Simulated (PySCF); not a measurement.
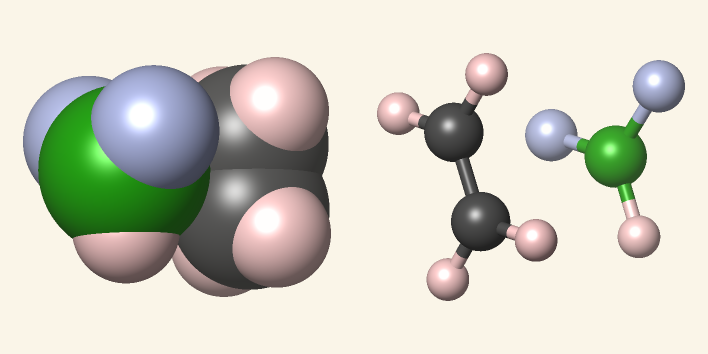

The same structure drawn twice, from different directions. Colours: boron green, hydrogen pink, fluorine light blue, carbon dark grey.

The geometry was computed by an optimisation with PBE0-D4/def2-TZVP. No frequency run is at hand to confirm it as a minimum.

Describe the molecule.

Formula C₂H₅BF₂. Judged by distances it falls into 2 fragments: BF2H, C2H4. The point group is Cs. Coordination: 1 B trigonal planar; 2 C trigonal planar.

A run of the PBE0-D4/def2-TZVP calculation behind this (10 atoms in its input) needed 4 min (wall time) on 4 threads of Arm Neoverse V1. The host was shared with other jobs, which can slow a run.
